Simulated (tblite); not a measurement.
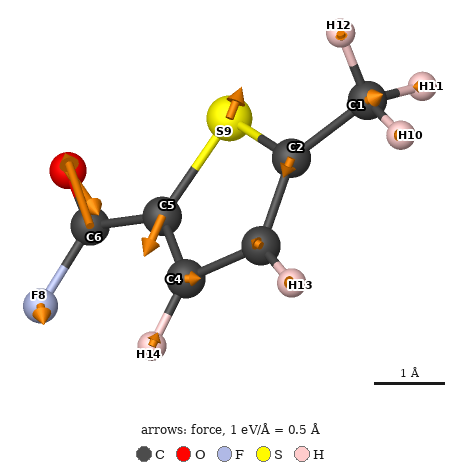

Starting geometry of C$_{6}$H$_{5}$FOS with the computed forces as orange arrows. Style: ball-and-stick. Shown from a free direction.

Method: tblite 0.8.0, GFN2-xTB geometry optimisation, gas phase. 

What follows when this structure is relaxed?

Answer. It isn't relaxed: the largest force vector, on a C atom, is 3.12 eV/Å. The final displacements follow the starting forces only in part (cosine between the two patterns 0.34). The F atom moves most after the best rigid fit: 0.11 Å. Largest moves by element: F 0.11 Å, H 0.07 Å, S 0.05 Å, O 0.04 Å, C 0.04 Å. Among the contacts that change: C–O 1.226 → 1.186 Å, C–S 1.700 → 1.736 Å, C–F 1.346 → 1.377 Å, C–C 1.416 → 1.399 Å. Among the angles between lasting bonds that change: C–C–F 116.3° → 110.7°, O–C–F 115.5° → 119.1°, C–C–O 128.2° → 130.2°. After 26 geometry steps the energy has fallen by 13.2 kJ/mol.

The GFN2-xTB geometry optimisation behind this (14 atoms in its input) took 0.17 s (wall time) on one thread of Arm Neoverse V1, with a peak memory of 0.18 GiB. The host was shared with other jobs, which can slow a run.
